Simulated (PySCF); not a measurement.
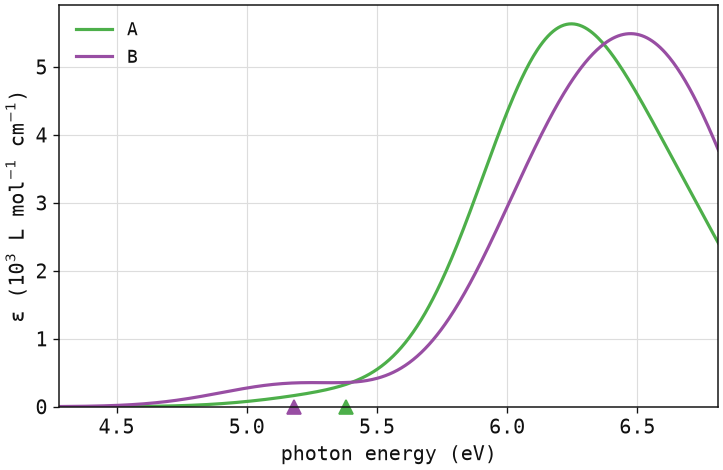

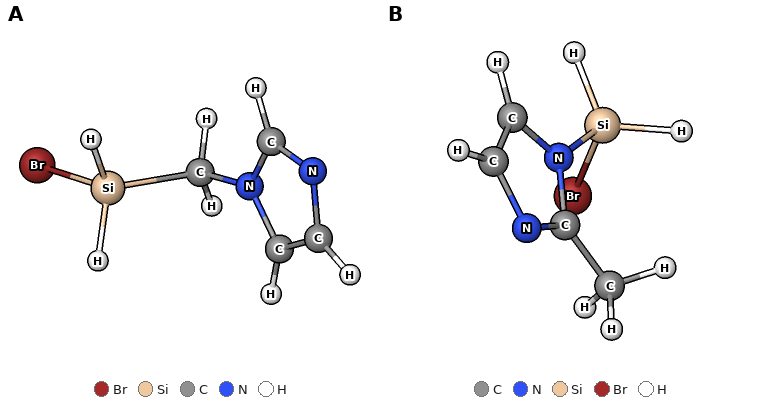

Related molecules: A is C₄H₇BrN₂Si, SMILES Br[SiH2]Cn1ccnc1; B is C₄H₇BrN₂Si, SMILES Cc1nccn1[SiH2]Br. Vertical TDDFT absorption, PBE0/def2-SVPD, PySCF 2.14.0, at a GFN2-xTB geometry (no frequency check); Gaussians of 1/e half-width 0.40 eV, triangles mark S1, and the range ends where the computed states of one molecule run out.

### How does the lowest singlet move?

A: 5.38 eV (f = 0.005, mainly HOMO → LUMO (96 %)); B: 5.18 eV (f = 0.008, mainly HOMO → LUMO (97 %)). From A to B it shifts 0.20 eV to the red.

### And the brightest state of each within the range drawn?

A: S4 at 6.23 eV, f = 0.07; B: S5 at 6.38 eV, f = 0.05.

Caveats, for all or some of the runs: core orbitals are frozen in the response; one conformer of a flexible molecule; spin-orbit coupling is left out, and with Br it can shift these levels and split any degenerate set; states above the negative HOMO energy depend on the basis; the tight-binding geometry is rougher than a DFT one and adds to the error.

Of two timed runs behind this (TDDFT PBE0/def2-SVPD; inputs of 15 atoms), the shorter took 83 s of wall time and the longer 85 s, on one thread of Arm Neoverse V1. The hosts were shared with other jobs, which can slow a run.
